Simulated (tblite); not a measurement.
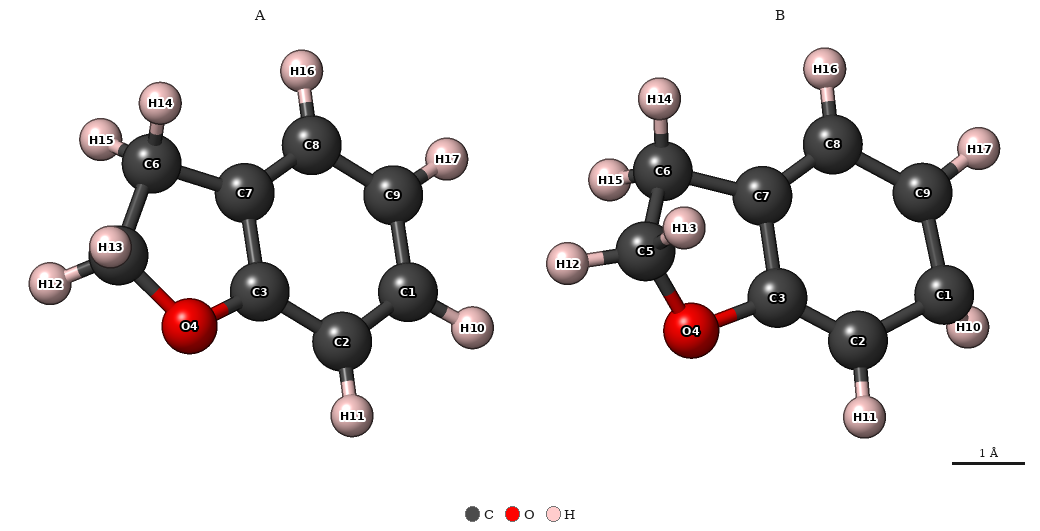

Two geometries of C$_{8}$H$_{8}$O (charge +1, multiplicity 2), drawn at one scale. One is the start of a relaxation, the other its converged end. The picture is a ball-and-stick view, seen at a tilt.

The calculation used GFN2-xTB geometry optimisation, gas phase (tblite 0.8.0). 

Which one is relaxed?

Answer. Structure A is the relaxed one. After 60 geometry steps the energy has fallen by 52.2 kcal/mol. The largest move after the best rigid fit is that of H13, 0.80 Å. By element the largest moves are H 0.80 Å, O 0.41 Å, C 0.31 Å. Among the contacts that change: C1–C2 1.483 → 1.374 Å, C2–C3 1.301 → 1.404 Å, C3–O4 1.394 → 1.309 Å, C1–C9 1.473 → 1.410 Å. Bond angles that change, for instance: C2–C1–C9 108.3° → 121.4°, C9–C1–H10 108.6° → 118.9°, C1–C2–C3 126.0° → 117.2°.

Run time: the GFN2-xTB geometry optimisation behind this (17 atoms in its input) took 0.39 s of wall time on one thread of Arm Neoverse V1, with a peak memory of 0.18 GiB. The host was shared with other jobs.
